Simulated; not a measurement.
# Single-point calculation of TiHOF₃

System: TiHOF₃.
Method: RKS revPBE-d3bj/def2-mTZVP.

The geometry comes from this level: PBE0-D4/def2-TZVP.

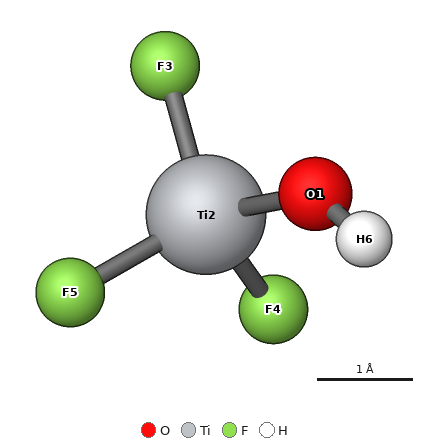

**Figure 1.** The structure (ball-and-stick view, seen at a tilt; atoms are numbered from 1 in the order of the input). Sticks mark near contacts.

## The input
```yaml
crystal:
  periodic: [false, false, false]
  atoms:
    - {symbol: O, position_ang: [-0.850019, 0.554108, 0.859997]}
    - {symbol: Ti, position_ang: [0.347121, -0.222651, -0.172725]}
    - {symbol: F, position_ang: [1.621023, -0.884745, 0.826901]}
    - {symbol: F, position_ang: [-0.409742, -1.495521, -1.105306]}
    - {symbol: F, position_ang: [1.008153, 0.944477, -1.296735]}
    - {symbol: H, position_ang: [-1.674537, 1.040433, 0.841668]}
basis:
  gaussian: {orbitals: def2-mTZVP, nuclear_model: gaussian}
hamiltonian: {xc: {name: revPBE}, dispersion: d3bj}
accuracy: high
scf: {lower_state_search: off}
charge: 1
```

Launched with:
```bash
dft run in.yaml --threads 4 --pin off --events-out ev --progress --plain --max-ram 10444MiB
```

## What the program printed
```
Error: YAML parse error: error: line 15 column 1: unknown field `charge`, expected one of crystal, accuracy, basis, kpoints, hamiltonian, magnetization, projection, total_charge, correlation, batch, efield, external_charges, scf, relax, neb, saddle, md, ramp, phonons, dielectric, real_time, elastic, magnetic_configurations, gw, evaluate, workflow, output, checkpoint, execution
  --> <input>:15:1
   |
13 | accuracy: high
14 | scf: {lower_state_search: off}
15 | charge: 1
   | ^ unknown field `charge`, expected one of crystal, accuracy, basis, kpoints, hamiltonian, magnetization, projection, total_charge, correlation, batch, efield, external_charges, scf, relax, neb, saddle, md, ramp, phonons, dielectric, real_time, elastic, magnetic_configurations, gw, evaluate, workflow, output, checkpoint, execution
```

## Outcome

```json
{"quantity": "outcome", "value": "refused by the program"}
{"quantity": "hardware", "value": "4 threads of Arm Neoverse V2, 23 GiB of memory available, shared host"}
```

The input was spoiled on purpose: key. The program refused the input: “YAML parse error: error: line 15 column 1: unknown field `charge`, expected one of crystal, accuracy, basis, kpoints, hamiltonian, magnetization, projection, total_charge, correlation, batch, efield, external_charges, scf, relax, neb, saddle, md, ramp, phonons, dielectric, real_time, elastic, magnetic_configurations, …”

The run behind this (6 atoms in its input) lasted 0.05 s of wall time on 4 threads of Arm Neoverse V2. The machine was shared with other jobs. The program was a development build.
